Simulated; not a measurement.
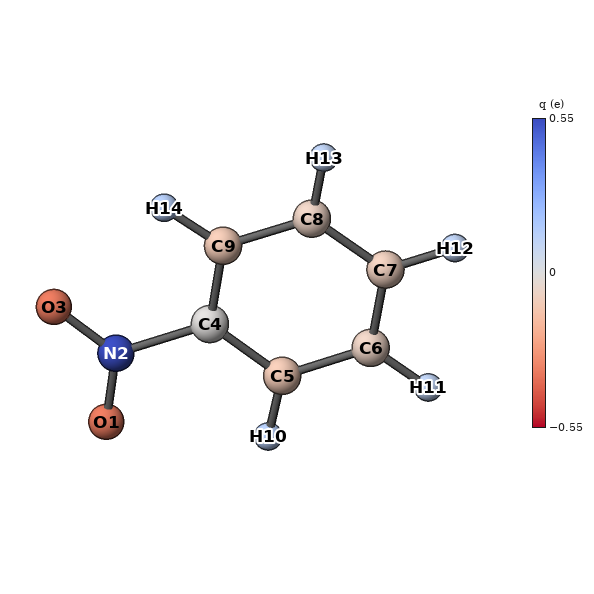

Atoms are coloured by their Mulliken charges. Computed geometry: PBE0-D4/def2-TZVP optimisation. Level of theory: RKS r2SCAN-D4/def2-TZVPP.

**Which atom carries the highest charge (most positive or least negative)?**

N2 (0.54 e).

**And the lowest?**

O1, O3 (−0.35 e).

List the Mulliken charges.

```csv
atom,value (e)
O1,−0.35
N2,0.54
O3,−0.35
C4,−0.01
C5,−0.11
C6,−0.07
C7,−0.09
C8,−0.07
C9,−0.11
H10,0.14
H11,0.11
H12,0.11
H13,0.11
H14,0.14
```

Mulliken values depend strongly on the basis set and can even reverse the polarity of a bond.

Timing: the r2SCAN-D4/def2-TZVPP single point behind this needed 11 s of wall time on one NVIDIA H100 GPU, with 2 threads of AMD EPYC 7R13. Shared host and GPU; development build.
